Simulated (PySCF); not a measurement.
**C2H7N3Si: density, localisation and related maps**

Input

```
{"job": {"kind": "nmr", "xc": "PBE0", "basis": "pcSseg-1"}, "charge": 0, "multiplicity": 1}
C     -2.019367    -0.506834     0.357579
N     -0.586855    -0.678825     0.400626
Si     0.577472     0.345443    -0.318754
N      2.033326    -0.518891    -0.566353
C      1.146201     1.773168     0.766172
N      1.462083     2.653524     1.452767
H     -2.538528    -1.470751     0.223016
H     -2.292088     0.127978    -0.499521
H     -2.431573    -0.024654     1.262688
H     -0.258515    -1.308155     1.125929
H     -0.106849     0.996909    -1.472534
H      2.073323    -1.324445    -1.179077
H      2.932581    -0.063488    -0.466599
```

Run with:

```sh
OMP_NUM_THREADS=1 python probes_run.py task.json out
```

Geometry: PBE0-D3(BJ)/def2-SVP.

All numbers below come from PBE0/pcSseg-1, SCF density, gas phase, non-relativistic (PySCF 2.14.0).

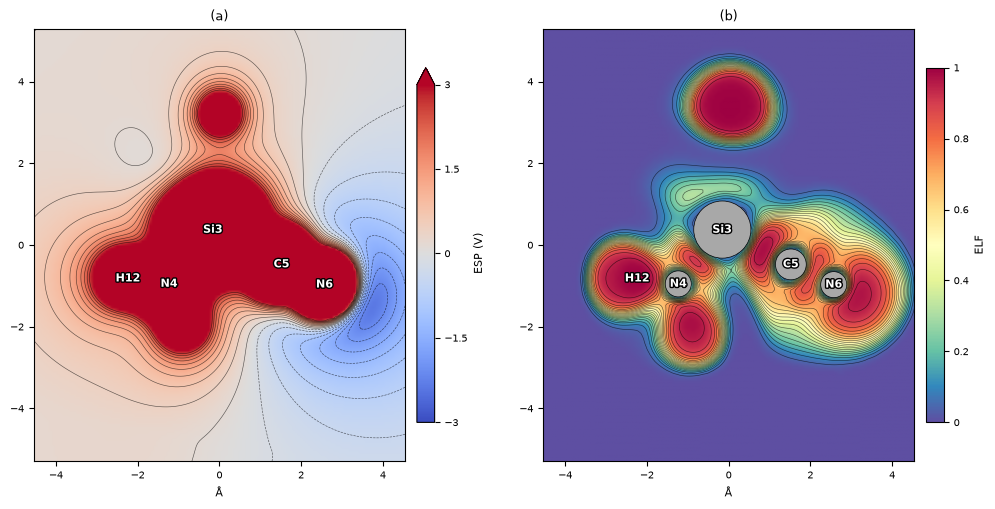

Figure 1. (a) electrostatic potential; (b) ELF on the plane of atoms N4, Si3 and C5. Grey discs cover the atomic cores in the ELF map.

**What does the map show?**

The section cuts through Si, N, C and H sites. C–N (1.16 Å): the ELF peaks at about 0.85 between the atoms; a short, multiple covalent bond. Si–N (1.71 Å): the ELF peaks at about 0.90 between the atoms, as expected for a polar covalent bond. C–Si (1.88 Å): the ELF peaks at about 1 between the atoms, as expected for a shared electron pair. N–H (1.01 Å): the ELF climbs to about 1 towards the hydrogen, as it does in any bond to H: an ordinary covalent bond to hydrogen. The ELF also peaks beside N6, away from the bonds: lone-pair regions. In this plane, outside the dense part of the molecule, the potential is most negative (−2.4 V) near N6.

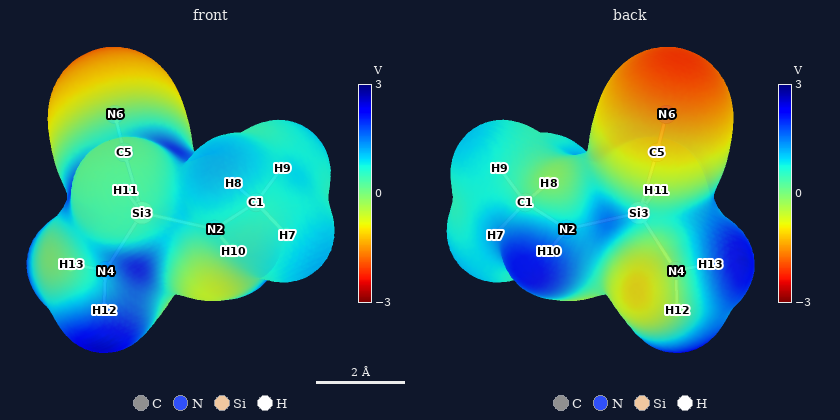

Figure 2. The molecular electrostatic potential painted on the density surface at 0.004 e/bohr³, seen from the front and from behind; the colour scale runs from red (negative) to blue (positive).

**Describe the electrostatic potential map.**

The most negative region (about −2.2 V, or −51 kcal/mol for a unit charge) lies over N6, the most positive (about +2.5 V, or +58 kcal/mol for a unit charge) over H12. N6 is a likely acceptor of a hydrogen bond.

**What dipole moment does the calculation give?**

Its dipole moment is 4.42 D.

Time and hardware: the PBE0/pcSseg-1 NMR shielding run behind this (13 atoms in its input) took 18 s of wall time on one thread of Intel Xeon Platinum 8488C, with a peak memory of 0.77 GiB. The host was shared, so the time is rough.
